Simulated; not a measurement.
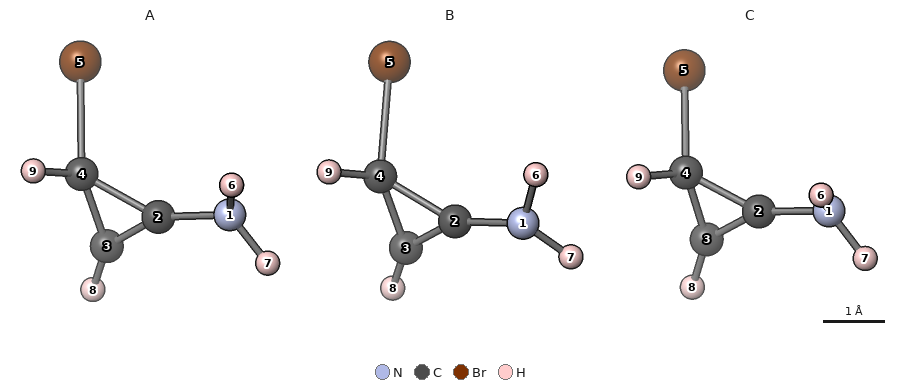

3 geometries from one relaxation of C3H4BrN, in shuffled order. Style: ball-and-stick. Shown at a tilt.

The run was meant to prepare an end point of a later path (inversion) calculation, from a guessed geometry; whether the relaxed structure still is that end point isn't judged here.

Computed with an electronic-structure code, RKS B3LYP-D4/def2-SVP. (no spin polarisation; force threshold 0.015 eV/Å; at most 40 steps)

Q: Put them in the order of the run, from the start to the converged end.

A: C, A, B. They are steps 0, 4, 12, at +0.843 eV, +0.031 eV relative to the last. Over 10 accepted moves (12 points after the start) the energy falls by 0.843 eV. The largest force component goes from 4.5 to 0.013 eV/Å. The line search rejected the trial steps at points 3, 8 of the run, counted from 0. The atom that moves furthest after the best rigid fit is H6 (0.48 Å). By element the largest moves are H 0.48 Å, N 0.32 Å, Br 0.26 Å, C 0.20 Å. Among the contacts that change: C4–Br5 1.963 → 2.053 Å, C2–C4 1.364 → 1.452 Å, C3–C4 1.376 → 1.459 Å, N1–H6 1.092 → 1.013 Å. Among the angles between lasting bonds that change: Br5–C4–H9 114.5° → 104.2°, C2–N1–H6 110.7° → 118.1°, C3–C4–Br5 114.1° → 121.2°. Cost: 43 s on 2 threads of Intel(R) Xeon(R) CPU @ 2.80GHz (Skylake/Cascade Lake), with other jobs on the host, peak memory 0.28 GiB.
